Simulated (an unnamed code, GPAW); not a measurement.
**2H-MoSSe monolayer in an electric field**

Aim: the dipole that a field along the normal induces in 2H-MoSSe monolayer.

Main program and level: GPAW 26.7.0 and the unnamed code; unnamed-code plane waves; layer without images along its normal, relaxation of atoms and in-plane cell, in the first sound run; inputs show where later runs differ.

## (1) The starting structure

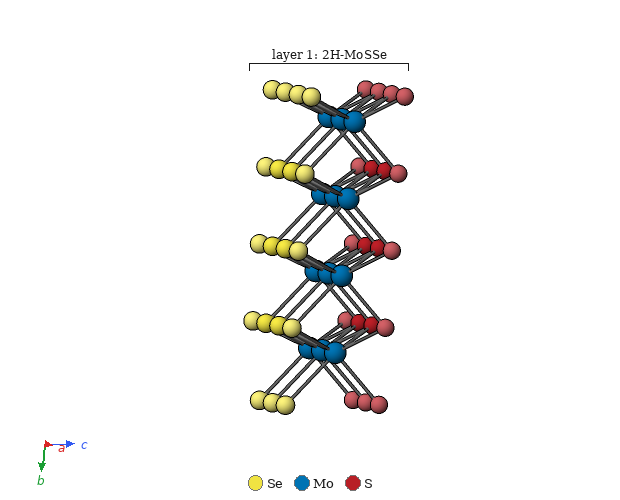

The starting structure, seen from the side, with the c axis across the page (selenium yellow, molybdenum blue, sulfur red). 2×3×1 cells are drawn. Some periodic images of atoms are drawn too.

The cell holds 3 atoms: 1 Se, 1 Mo and 1 S. Its edges and angles: a = 3.250 Å, b = 3.250 Å, c = 21.393 Å, α = 90.0°, β = 90.0°, γ = 120.0°. Vacuum lies along c.

## (2) Relaxing the atoms

The atoms are relaxed first, since the surface dipole, and with it the work function, follows the positions of the outer layers.

Input file input.yaml:

```yaml
crystal:
  lattice:
    - [3.25, 0.0, 0.0]
    - [-1.625, 2.8145825623, 0.0]
    - [0.0, 0.0, 21.3930713787]
  atoms:
    - { symbol: Se, position: [0.3333333333, 0.6666666667, 0.4206969556] }
    - { symbol: Mo, position: [0.0, 0.0, 0.5052301876] }
    - { symbol: S, position: [0.3333333333, 0.6666666667, 0.5793030444] }
  periodic: [true, true, false]
kpoints:
  mp_grid: { grid: [12, 12, 1] }
hamiltonian:
  xc: pbe
scf:
  occupations: { method: fermi_dirac, width: 0.05 }
relax:
  f_tol: 0.01
  max_steps: 90
  cell: {}
```

Launch:

```sh
dft run input.yaml --threads 4 --pin off --max-ram 8192MiB --backend cpu --events-out ev --progress --plain --runs-dir out
```

Numbers of over 12 decimals in the logs are rounded to 6 here.

The program printed:

```text
Warning: crystal.periodic: the lattice vector that does not repeat stood 0.000° off the slab's normal, 21.393 Å along it as the deck builds it. The run solves the slab on a vector along the normal, 30.586 Å long, with every atom where it was (on the deck's vector they left 18.00 Å outside them, and the widest stretch free of ions among them is 1.81 Å). A fractional position that the run reports is one of the run's ce [...]
crystal.periodic: the lattice vector that does not repeat stood 0.000° off the slab's normal, 21.393 Å along it as the deck builds it. The run solves the slab on a vector along the normal, 30.586 Å long, with every atom where it was (on the deck's vector they left 18.00 Å outside them, and the widest stretch free of ions among them is 1.81 Å). A fractional position that the run reports is one of the run's cell, which [...]
Engine: dft, x86_64-unknown-linux-gnu
Pseudopotentials: kind: paw
Pseudopotential: Se, paw, valence charge 16, recommended cutoff 420 eV (normal), Se.paw
Pseudopotential: Mo, paw, valence charge 14, recommended cutoff 420 eV (normal), Mo.paw
Pseudopotential: S, paw, valence charge 6, recommended cutoff 420 eV (normal), S.paw
Functional definition: PBE
  parameter kappa = 0.804
  parameter beta = 0.066725
  exchange = pbe_x(kappa = kappa, mu = beta*pi^2/3)
  correlation = pbe_c(beta = beta)
Crystal: 3 atoms, lattice volume = 279.783 Å³
Basis set: ecut = 420 eV, 5575 PW (Γ), exchange–correlation on 48×48×432 points (8 copies of the dense FFT grid, shifted against one another)
Bands: 22, of which v1, the nominal top of the filled ones, is band 18 counted from 1 (17 counted from 0)
Symmetry: 6 space group operations
Space group: P3m1 (ITA 156), of the structure as read, at distance tolerance 6.5e-5 Å
k-points: 19 of 144 (time reversal used)
Non-local potential: Se, projectors of the file, l = 0: 2, l = 1: 2, l = 2: 3, l = 3: 1
Non-local potential: Mo, projectors of the file, l = 0: 3, l = 1: 2, l = 2: 2, l = 3: 1
Non-local potential: S, projectors of the file, l = 0: 2, l = 1: 2, l = 2: 2
PAW form: soft (Blöchl's): semilocal exchange-correlation on the pseudo side does not see the compensation charge
PAW one-centre angular grid: Se, 590 points (default); XC on 64 Gauss nodes
PAW one-centre angular grid: Mo, 590 points (default); XC on 64 Gauss nodes
PAW one-centre angular grid: S, 110 points (default); XC on 64 Gauss nodes
Initial density: superposition of atomic densities (neutral atoms: chi_scale 0, normalization atom), corrected by the library's trained network
Initial wavefunctions: pseudopotential atomic-orbital guess
Functional: x = pbe(κ = 0.804, μ = 0.219515), c = pbe(β = 0.066725)
SCF iter   1: F=—  HF=-11329.396712 eV  |F-HF|=—  |Δ(HF+E_count)|=         —  Δρ=3.38e-3  dr2=2.33e-1  ethr=1.77e-3  ⟨swp⟩=13.4  Hψ=3267  notcnv=0
preconditioner: auto → Resta (q_TF=auto, 1.939 Å⁻¹)  ε∞=2.6  [insulator: Δε(μ)=1.397 eV  Ē_g=7.530 eV  σ=0.050 eV  W_gap=1.00  n_scr=18 (ndim 8)  ℏωp=9.4 eV  f_vac=0.765  D(μ)=0.00/eV (n_scr^D=0)  ε∞_Penn≈2.6  vacuum switching on, ρ_ref=4.1e-3 e/Å³]
SCF iter   2: F=—  HF=-11329.445977 eV  |F-HF|=—  |Δ(HF+E_count)|=   4.93e-2  Δρ=5.42e-3  dr2=8.04e-1  ethr=6.47e-4  ⟨swp⟩=4.3  Hψ=927  notcnv=0  recentre
SCF iter   3: F=—  HF=-11329.384447 eV  |F-HF|=—  |Δ(HF+E_count)|=   6.15e-2  Δρ=1.49e-3  dr2=4.80e-3  ethr=6.47e-4  ⟨swp⟩=3.1  Hψ=669  notcnv=0
SCF iter   4: F=—  HF=-11329.388615 eV  |F-HF|=—  |Δ(HF+E_count)|=   4.17e-3  Δρ=7.02e-4  dr2=4.26e-3  ethr=1.33e-5  ⟨swp⟩=3.9  Hψ=1144  notcnv=0
SCF iter   5: F=—  HF=-11329.388140 eV  |F-HF|=—  |Δ(HF+E_count)|=   4.75e-4  Δρ=2.21e-4  dr2=4.03e-4  ethr=1.18e-5  ⟨swp⟩=2.4  Hψ=481  notcnv=0
SCF iter   6: F=—  HF=-11329.388085 eV  |F-HF|=—  |Δ(HF+E_count)|=   5.52e-5  Δρ=1.29e-4  dr2=4.99e-5  ethr=1.12e-6  ⟨swp⟩=2.8  Hψ=748  notcnv=0
SCF iter   7: F=—  HF=-11329.388025 eV  |F-HF|=—  |Δ(HF+E_count)|=   5.91e-5  Δρ=2.41e-5  dr2=2.85e-6  ethr=1.39e-7  ⟨swp⟩=3.1  Hψ=864  notcnv=0
SCF iter   8: F=—  HF=-11329.388025 eV  |F-HF|=—  |Δ(HF+E_count)|=   1.69e-7  Δρ=9.01e-6  dr2=3.82e-7  ethr=7.92e-9  ⟨swp⟩=3.4  Hψ=918  notcnv=0
SCF iter   9: F=-11329.388025 eV  HF=-11329.388025 eV  |F-HF|=3.75e-9  |Δ(HF+E_count)|=   1.07e-8  Δρ=1.77e-6  dr2=1.01e-8  ethr=2.78e-10  ⟨swp⟩=7.2  Hψ=1970  notcnv=0
SCF 1 converged in 9 iterations: F = -11329.388025 eV  dr2 = 1.01e-8
  greatest PAW one-centre occupation: 1.000 electrons in one spin orbital (limit 2), on the Se atom at site 0 (counted from 0), in its partial waves of l = 2
relax step   1: F+E_penalty+E_count = -11329.38802523 eV  Δ(F+E_penalty+E_count) = +0.000e0 eV  max|allowed force component| = 1.422e0 eV/Å  Δτ_max = 0.0000 Å  P = -2.272 N/m  Ω = 279.783 Å³  fix = [c, alpha, beta]  reactions: c +0.000 N/m  (9 SCF iters, dr2 threshold 1.00e-7 eV, accepted)
Crystal: 3 atoms, lattice volume = 283.629 Å³
Basis set: ecut = 420 eV, 5635 PW (Γ), exchange–correlation on 48×48×432 points (8 copies of the dense FFT grid, shifted against one another)
Initial density: handed on by an earlier stage of this run
Initial wavefunctions: those handed on with the density
iter 1 solved again at ethr=3.99e-4 eV; its pass at ethr=3.10e-3 eV (dr2=1.44e-1 eV) is discarded
SCF iter   1: F=—  HF=-11329.358518 eV  |F-HF|=—  |Δ(HF+E_count)|=         —  Δρ=6.31e-3  dr2=1.47e-1  ethr=3.99e-4  ⟨swp⟩=2.2  Hψ=3301  notcnv=0
preconditioner: auto → Resta (q_TF=auto, 1.934 Å⁻¹)  ε∞=2.4  [insulator: Δε(μ)=0.959 eV  Ē_g=7.998 eV  σ=0.050 eV  W_gap=1.00  n_scr=18 (ndim 8)  ℏωp=9.4 eV  f_vac=0.779  D(μ)=0.00/eV (n_scr^D=0)  ε∞_Penn≈2.4  vacuum switching on, ρ_ref=4.6e-3 e/Å³]
SCF iter   2: F=—  HF=-11329.348679 eV  |F-HF|=—  |Δ(HF+E_count)|=   9.84e-3  Δρ=4.12e-3  dr2=1.12e-1  ethr=3.99e-4  ⟨swp⟩=3.4  Hψ=788  notcnv=0
SCF iter   3: F=—  HF=-11329.333333 eV  |F-HF|=—  |Δ(HF+E_count)|=   1.53e-2  Δρ=2.06e-3  dr2=1.02e-2  ethr=3.12e-4  ⟨swp⟩=2.5  Hψ=614  notcnv=0
SCF iter   4: F=—  HF=-11329.333922 eV  |F-HF|=—  |Δ(HF+E_count)|=   5.89e-4  Δρ=7.92e-4  dr2=5.94e-3  ethr=2.83e-5  ⟨swp⟩=3.1  Hψ=1028  notcnv=0
SCF iter   5: F=—  HF=-11329.333378 eV  |F-HF|=—  |Δ(HF+E_count)|=   5.44e-4  Δρ=3.69e-4  dr2=8.43e-4  ethr=1.65e-5  ⟨swp⟩=2.4  Hψ=552  notcnv=0
SCF iter   6: F=—  HF=-11329.333329 eV  |F-HF|=—  |Δ(HF+E_count)|=   4.87e-5  Δρ=1.79e-4  dr2=2.20e-4  ethr=2.34e-6  ⟨swp⟩=3.0  Hψ=857  notcnv=0
SCF iter   7: F=—  HF=-11329.333223 eV  |F-HF|=—  |Δ(HF+E_count)|=   1.06e-4  Δρ=5.11e-5  dr2=1.86e-5  ethr=6.11e-7  ⟨swp⟩=3.5  Hψ=901  notcnv=0
[...]
Crystal: 3 atoms, lattice volume = 280.476 Å³
iter 1 solved again at ethr=1.72e-4 eV; its pass at ethr=3.10e-3 eV (dr2=6.21e-2 eV) is discarded
SCF iter   1: F=—  HF=-11329.501552 eV  |F-HF|=—  |Δ(HF+E_count)|=         —  Δρ=3.93e-3  dr2=5.63e-2  ethr=1.72e-4  ⟨swp⟩=2.2  Hψ=3394  notcnv=0
preconditioner: auto → Resta (q_TF=auto, 1.938 Å⁻¹)  ε∞=2.5  [insulator: Δε(μ)=1.611 eV  Ē_g=7.806 eV  σ=0.050 eV  W_gap=1.00  n_scr=18 (ndim 8)  ℏωp=9.4 eV  f_vac=0.768  D(μ)=0.00/eV (n_scr^D=0)  ε∞_Penn≈2.5  vacuum switching on, ρ_ref=4.4e-3 e/Å³]
SCF iter   2: F=—  HF=-11329.498302 eV  |F-HF|=—  |Δ(HF+E_count)|=   3.25e-3  Δρ=2.59e-3  dr2=5.45e-2  ethr=1.56e-4  ⟨swp⟩=3.2  Hψ=804  notcnv=0
SCF iter   3: F=—  HF=-11329.491844 eV  |F-HF|=—  |Δ(HF+E_count)|=   6.46e-3  Δρ=1.35e-3  dr2=4.81e-3  ethr=1.51e-4  ⟨swp⟩=2.2  Hψ=579  notcnv=0
SCF iter   4: F=—  HF=-11329.492155 eV  |F-HF|=—  |Δ(HF+E_count)|=   3.12e-4  Δρ=5.93e-4  dr2=3.28e-3  ethr=1.34e-5  ⟨swp⟩=3.1  Hψ=929  notcnv=0
SCF iter   5: F=—  HF=-11329.491886 eV  |F-HF|=—  |Δ(HF+E_count)|=   2.70e-4  Δρ=2.63e-4  dr2=4.58e-4  ethr=9.12e-6  ⟨swp⟩=2.2  Hψ=493  notcnv=0
SCF iter   6: F=—  HF=-11329.491864 eV  |F-HF|=—  |Δ(HF+E_count)|=   2.15e-5  Δρ=1.25e-4  dr2=1.42e-4  ethr=1.27e-6  ⟨swp⟩=3.8  Hψ=947  notcnv=0
SCF iter   7: F=—  HF=-11329.491839 eV  |F-HF|=—  |Δ(HF+E_count)|=   2.50e-5  Δρ=3.06e-5  dr2=7.62e-6  ethr=3.94e-7  ⟨swp⟩=2.6  Hψ=724  notcnv=0
SCF iter   8: F=—  HF=-11329.491864 eV  |F-HF|=—  |Δ(HF+E_count)|=   2.52e-5  Δρ=7.81e-6  dr2=4.22e-7  ethr=2.12e-8  ⟨swp⟩=2.6  Hψ=676  notcnv=0
SCF iter   9: F=—  HF=-11329.491860 eV  |F-HF|=—  |Δ(HF+E_count)|=   4.23e-6  Δρ=2.58e-6  dr2=5.41e-8  ethr=1.17e-9  ⟨swp⟩=3.3  Hψ=833  notcnv=0
SCF iter  10: F=—  HF=-11329.491860 eV  |F-HF|=—  |Δ(HF+E_count)|=   2.75e-8  Δρ=8.47e-7  dr2=4.52e-9  ethr=1.50e-10  ⟨swp⟩=3.2  Hψ=702  notcnv=0
SCF iter  11: F=—  HF=-11329.491860 eV  |F-HF|=—  |Δ(HF+E_count)|=   4.64e-9  Δρ=1.88e-7  dr2=3.02e-10  ethr=1.25e-11  ⟨swp⟩=2.9  Hψ=917  notcnv=0
SCF iter  12: F=—  HF=-11329.491860 eV  |F-HF|=—  |Δ(HF+E_count)|=  5.95e-10  Δρ=9.05e-8  dr2=9.31e-11  ethr=1.00e-12  ⟨swp⟩=3.3  Hψ=770  notcnv=0
SCF iter  13: F=-11329.491860 eV  HF=-11329.491860 eV  |F-HF|=7.82e-11  |Δ(HF+E_count)|=  1.22e-10  Δρ=1.37e-8  dr2=8.67e-13  ethr=1.00e-12  ⟨swp⟩=9.1  Hψ=2732  notcnv=0
SCF 3 converged in 13 iterations: F = -11329.491860 eV  dr2 = 8.67e-13
relax step   3: F+E_penalty+E_count = -11329.49186015 eV  Δ(F+E_penalty+E_count) = -1.038e-1 eV  max|allowed force component| = 2.333e-1 eV/Å  Δτ_max = 0.0767 Å  P = -0.503 N/m  Ω = 280.476 Å³  energy of the carried Pulay correction = -1.605e-5 eV  fix = [c, alpha, beta]  reactions: c -0.000 N/m  (13 SCF iters, accepted)
[...]
relax step   4: F+E_penalty+E_count = -11329.49427686 eV  Δ(F+E_penalty+E_count) = -2.417e-3 eV  max|allowed force component| = 3.914e-2 eV/Å  Δτ_max = 0.0136 Å  P = +0.056 N/m  Ω = 279.978 Å³  energy of the carried Pulay correction = -4.514e-6 eV  fix = [c, alpha, beta]  reactions: c +0.000 N/m  (6 SCF iters, dr2 threshold 3.00e-7 eV, accepted)
[...]
relax step   5: F+E_penalty+E_count = -11329.49432863 eV  Δ(F+E_penalty+E_count) = -5.177e-5 eV  max|allowed force component| = 2.411e-3 eV/Å  Δτ_max = 0.0018 Å  P = -0.005 N/m  Ω = 280.009 Å³  energy of the carried Pulay correction = -5.222e-6 eV  fix = [c, alpha, beta]  reactions: c -0.000 N/m  (4 SCF iters, dr2 threshold 9.58e-8 eV, accepted)
Initial wavefunctions: pseudopotential atomic-orbital guess (no wavefunctions were taken with the density)
iter 1 solved again at ethr=8.82e-8 eV; its pass at ethr=3.10e-3 eV (dr2=3.18e-5 eV) is discarded
SCF iter   1: F=—  HF=-11329.493492 eV  |F-HF|=—  |Δ(HF+E_count)|=         —  Δρ=4.25e-5  dr2=1.56e-7  ethr=8.82e-8  ⟨swp⟩=6.5  Hψ=5413  notcnv=0
preconditioner: auto → Resta (q_TF=auto, 1.938 Å⁻¹)  ε∞=2.5  [insulator: Δε(μ)=1.555 eV  Ē_g=7.811 eV  σ=0.050 eV  W_gap=1.00  n_scr=18 (ndim 8)  ℏωp=9.4 eV  f_vac=0.771  D(μ)=0.00/eV (n_scr^D=0)  ε∞_Penn≈2.5  vacuum switching on, ρ_ref=4.4e-3 e/Å³]
SCF iter   2: F=—  HF=-11329.494018 eV  |F-HF|=—  |Δ(HF+E_count)|=   5.26e-4  Δρ=2.13e-5  dr2=9.85e-8  ethr=4.35e-10  ⟨swp⟩=4.1  Hψ=1036  notcnv=0
SCF iter   3: F=—  HF=-11329.494245 eV  |F-HF|=—  |Δ(HF+E_count)|=   2.27e-4  Δρ=9.00e-6  dr2=2.74e-7  ethr=2.74e-10  ⟨swp⟩=3.6  Hψ=676  notcnv=0  recentre
SCF iter   4: F=—  HF=-11329.494334 eV  |F-HF|=—  |Δ(HF+E_count)|=   8.84e-5  Δρ=4.37e-7  dr2=2.38e-9  ethr=2.74e-10  ⟨swp⟩=3.1  Hψ=603  notcnv=0
SCF iter   5: F=—  HF=-11329.494334 eV  |F-HF|=—  |Δ(HF+E_count)|=   2.52e-7  Δρ=2.97e-7  dr2=4.38e-10  ethr=6.60e-12  ⟨swp⟩=3.2  Hψ=729  notcnv=0
SCF iter   6: F=—  HF=-11329.494334 eV  |F-HF|=—  |Δ(HF+E_count)|=   1.66e-8  Δρ=1.29e-7  dr2=1.26e-10  ethr=1.22e-12  ⟨swp⟩=3.2  Hψ=749  notcnv=0
SCF iter   7: F=—  HF=-11329.494334 eV  |F-HF|=—  |Δ(HF+E_count)|=   2.16e-8  Δρ=4.90e-8  dr2=2.03e-11  ethr=1.00e-12  ⟨swp⟩=1.6  Hψ=460  notcnv=0
SCF iter   8: F=-11329.494334 eV  HF=-11329.494334 eV  |F-HF|=2.28e-9  |Δ(HF+E_count)|=   8.11e-9  Δρ=1.62e-8  dr2=1.30e-12  ethr=1.00e-12  ⟨swp⟩=9.6  Hψ=2499  notcnv=0
SCF 6 converged in 8 iterations: F = -11329.494334 eV  dr2 = 1.30e-12
relax step   6: F+E_penalty+E_count = -11329.49433383 eV  Δ(F+E_penalty+E_count) = -5.192e-6 eV  max|allowed force component| = 2.394e-3 eV/Å  Δτ_max = 0.0000 Å  P = -0.005 N/m  Ω = 280.009 Å³  fix = [c, alpha, beta]  reactions: c -0.000 N/m  stress off target by 4.55e-3 N/m on what of the cell is left free  SCF on the basis re-selected at this cell (its energy is not comparable with the rows above)  (8 SCF iters)
basis re-selected at this cell: Δ(F+E_penalty+E_count) = -5.192e-6 eV, ΔP = +0.001 N/m vs the last step (what re-selecting the basis moved, of the pressure what is left beyond the Pulay correction that the steps carried, after the strain that the cell walked since its last selection, with what the two solves' SCF thresholds leave and, on support functions, any second-order correction that the steps lacked; it is no m [...]
SCF converged after 8 iterations
Free energy (F): -11329.494334 eV
Harris-Foulkes:  -11329.494334 eV  (|F-HF|=2.28e-9)
Internal energy: -11329.494334 eV  (E = F + TS)
E sigma→0 (E₀):  -11329.494334 eV
Entropy (-TS):   -0.000000 eV (-0.000 meV/atom)
Fermi energy:    -4.844094 eV
--- Per-component energies (eV) ---
  E_band       = -1096.949757
  E_kinetic    = 666.463168
  E_local      = -82381.955775  (includes V_loc(G=0)·N_el)
  E_nonlocal   = -424.520782
  E_hartree    = 40693.963300
  E_xc         = -385.123248
  E_vxc        = -415.061722  (∫ρ·V_xc dr)
  E_paw        = -5712.751083  (= ΣΔE_a)
  E_vpaw       = 70.199083  (= ΣTr[D̂ρ^β])
  E_aug_tail   = -0.000557  (compensation charges beyond the density's cutoff)
  E_ewald      = 36214.430642
  E_smearing   = -0.000000  (= −TS)
  E_closure    = -0.000000  (closes the sum)
  Σ components = -11329.494334   (vs F -11329.494334, Δ=0.00e0)
--- Forces (eV/Å), atoms counted from 1 ---
  atom   1  Se     0.00000000     0.00000000    -0.00016892
  atom   2  Mo     0.00000000     0.00000000     0.00239348
  atom   3  S     -0.00000000     0.00000000    -0.00222482
  max |Σ_I F_I| component: 2.50e-7 eV/Å
--- 2D stress c σ (N/m, compression-positive) ---
       -0.004553       0.000000       0.000000
        0.000000      -0.004553       0.000000
        0.000000       0.000000      -0.000000
  P = ½ c Tr σ = -0.0046 N/m
--- Relaxed structure (5 steps of the walk, 4 accepted, 1 SCFs on fresh bases) ---
  F+E_penalty+E_count = -11329.49433383 eV   max|allowed force component| = 2.394e-3 eV/Å   (the final SCF, on the basis selected at the relaxed cell)
  cell:  # Å, volume = 280.0085 Å³
    - [3.251307, 0, 0]
    - [-1.625653, 2.815714, 0]
    - [0, 0, 30.586143]
  atoms:
    - { symbol: Se, position: [0.333333, 0.666667, 0.297145] }
    - { symbol: Mo, position: [0, -3.700743415524894e-17, 0.352852] }
    - { symbol: S, position: [0.333333, 0.666667, 0.402816] }
```

Elapsed: 13 s, on 4 threads of Intel Xeon Platinum 8488C (Sapphire Rapids), shared host; peak memory 0.66 GiB; 46 s of CPU time.

The steps of the relaxation:

| step | energy less that of the first step (eV) | largest force component (eV/Å) | volume (Å³) |
| --- | --- | --- | --- |
| 1 | 0.0000 | 1.4222 | 279.78 |
| 2 | 0.0548 | 2.3151 | 283.63 |
| 3 | -0.1038 | 0.2333 | 280.48 |
| 4 | -0.1063 | 0.0391 | 279.98 |
| 5 | -0.1063 | 0.0024 | 280.01 |
| 6* | -0.1063 | 0.0024 | 280.01 |

Relaxation steps marked * repeat the geometry before them on a plane-wave basis chosen anew for their cell, so energy and pressure can jump there. Relaxation step 2 was tried and not accepted.

The run keeps the 6 symmetry operations that it works with, so distortions that break them were not tested.

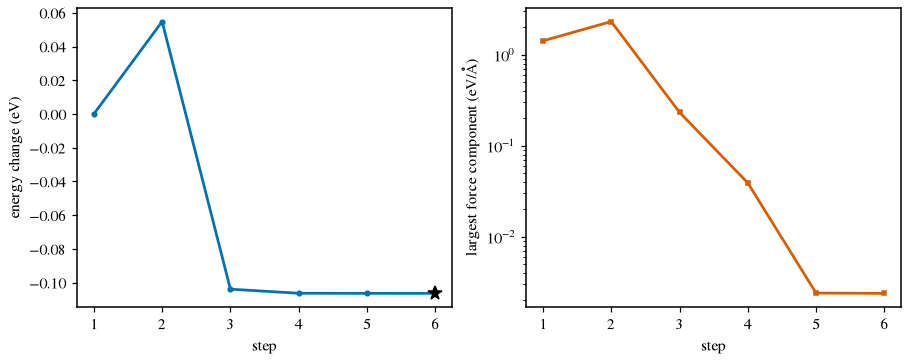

Energy and largest force along the relaxation. Stars mark steps on a basis chosen anew.

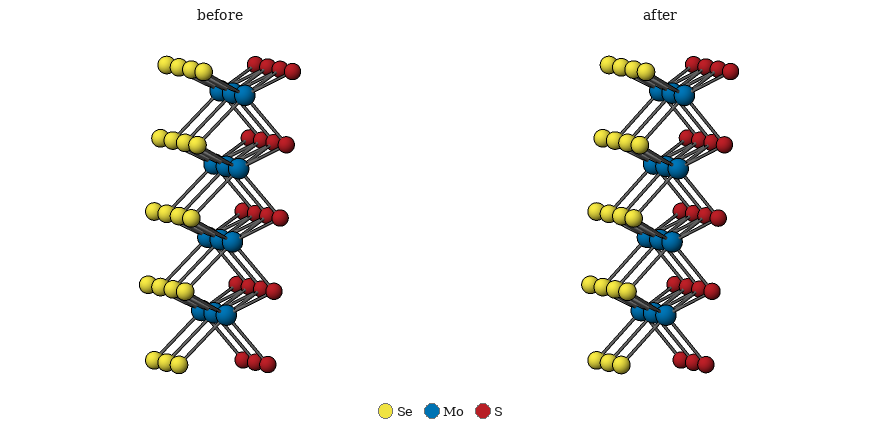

The structure before and after the relaxation, drawn at the same scale.

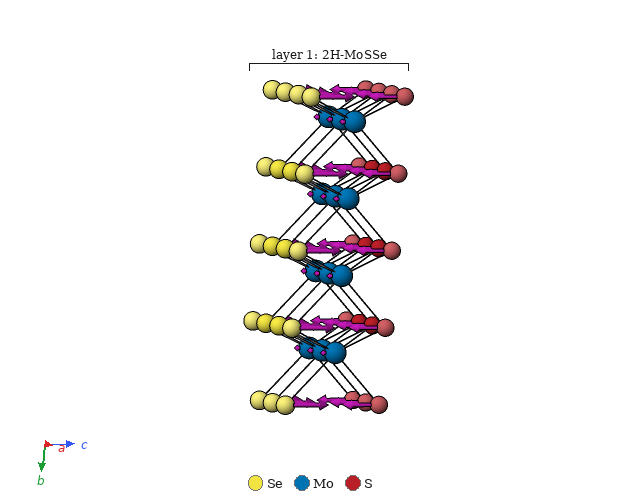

Displacements in the relaxation, exaggerated, measured against the changing cell; the longest in the cell stands for 0.09 Å. 2×3×1 cells are drawn. Some periodic images of atoms are drawn too.

```csv
cell as run,before,after,change
a (Å),3.250,3.251,+0.0 %
b (Å),3.250,3.251,+0.0 %
```

The atoms that moved most (Å, along periodic axes as changes of fractional coordinates times the final cell, across vacuum about the mean position):

| atom | dx | dy | dz | length |
| --- | --- | --- | --- | --- |
| Se1 | 0.000 | 0.000 | 0.089 | 0.089 |
| S3 | 0.000 | 0.000 | -0.072 | 0.072 |
| Mo2 | 0.000 | 0.000 | -0.016 | 0.016 |

The relaxed structure:

```
Se Mo S
1.0
     3.25131    0.00000    0.00000
    -1.62565    2.81571    0.00000
     0.00000    0.00000   30.58614
Se Mo S
1 1 1
Direct
  0.33333 0.66667 0.29715
  0.00000 0.00000 0.35285
  0.33333 0.66667 0.40282
```

This step gave:

| Quantity | Value |
| --- | --- |
| free energy | -11329.4943 eV |
| gap by band count | 1.555 eV |
| symmetry operations | 6 |

The relaxation lowered the energy of the cell by 0.106 eV.

(Continued in part 2 of 2.)

[Logs are printed without paths, hosts, clocks, repeated set-up lines and the standing remarks that a program may print on its own settings, such as how far it seeks lower states.]

[Hosts, paths, dates, database ids (printed as entryN), source tags and the programs' standing remarks are cut or masked in the printed files.]
